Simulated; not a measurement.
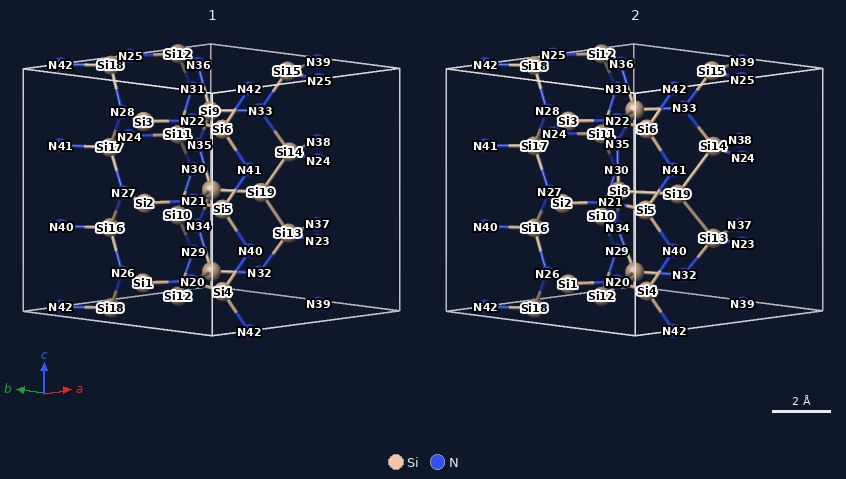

Two geometries of a defect cell of composition Si19N23, drawn at one scale. One is the start of a relaxation, the other its converged end. A ball-and-stick model of the cell of the calculation (origin shifted), seen from a free direction.

These are results of DFT, PBEsol, PAW, plane waves, not measurements. Settings: plane-wave cutoff 420 eV; k-point mesh 1 × 1 × 1; mesh shifted by (0.25, 0.25, 0.25); collinear spin; atoms relaxed in a fixed cell; force threshold 0.03 eV/Å; at most 80 steps.

Question: Which geometry has the lower energy?

Answer: Structure 2 is the relaxed one. The atoms of the start lie slightly off their symmetric places, so part of the fall in energy undoes that. Over 6 geometry steps the energy falls by 8.090 eV per cell of the calculation. The largest force component goes from 15 to 0.015 eV/Å. The largest move is that of a Si atom, 0.55 Å along [−3 2 0]. Largest moves by element: Si 0.55 Å, N 0.26 Å. The lattice vectors keep their values. Some distances before and after: N–Si 3.103 → 2.437 Å, Si–Si 3.080 → 3.711 Å, Si–Si 2.919 → 3.308 Å, Si–Si 3.086 → 2.724 Å. Among the angles between lasting bonds that change: Si–Si–N 105.4° → 88.5°, Si–N–Si 120.5° → 106.4°, Si–Si–N 109.7° → 97.4°.

Limits of the set-up: the periodic images lie only 7.6 Å apart, so the values are limited by the cell's size.

Cost: the PBEsol relaxation behind this (42 atoms in its input) took 26 s on 7 threads of Arm Neoverse V2. Launch command: `dft run in.yaml --threads 7 --pin off --max-ram 13300MiB --runs-dir r --events-out ev --progress --plain`. The host was shared with other jobs. The program was a development build.
